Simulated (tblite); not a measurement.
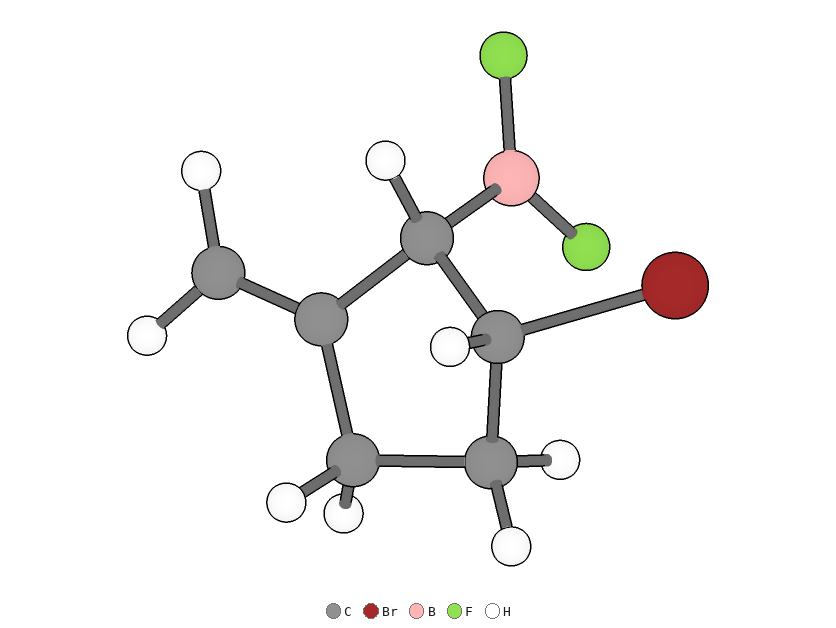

Figure made from data computed with tblite.

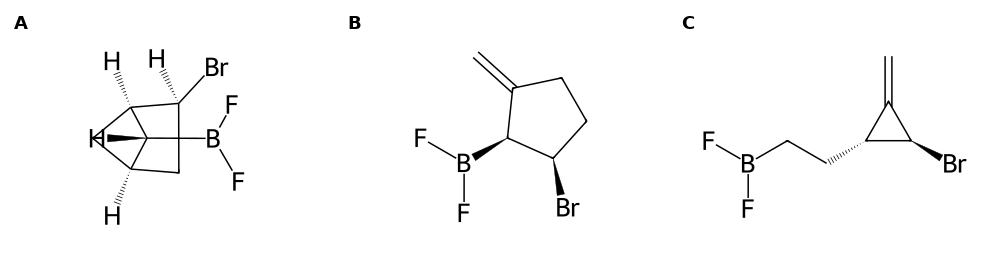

> The first picture shows one of the molecules drawn in the second. Which?

B, `C=C1CC[C@@H](Br)[C@H]1B(F)F`.

Run times: 3 timed runs behind this (inputs of 18 atoms) took 1.3 s of wall time each, on one thread of Arm Neoverse N1. The hosts were shared with other jobs.
